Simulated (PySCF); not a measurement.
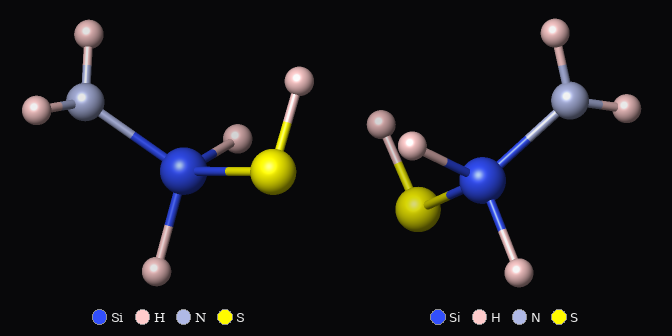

Both panels show the same species.

Computed geometry: PBE0-D4/def2-TZVP optimisation. No frequency run is at hand to confirm it as a minimum.

What is the molecular formula?

H5NSSi, 8 atoms: 5 hydrogen, 1 nitrogen, 1 sulfur and 1 silicon.

How many bonds of each kind are drawn?

2 Si–H, 2 N–H, 1 S–Si, 1 N–Si, 1 S–H. Sticks follow a distance rule.

Give the symmetry (Schoenflies symbol).

C1.

How many atoms are distinct by symmetry?

8: 1 Si, 1 H, 1 H, 1 N, 1 S, 1 H, 1 H, 1 H.

The PBE0-D4/def2-TZVP relaxation behind this (8 atoms in its input) took 16 s on 4 threads of Arm Neoverse V2. The host was shared with other jobs, which can slow a run.
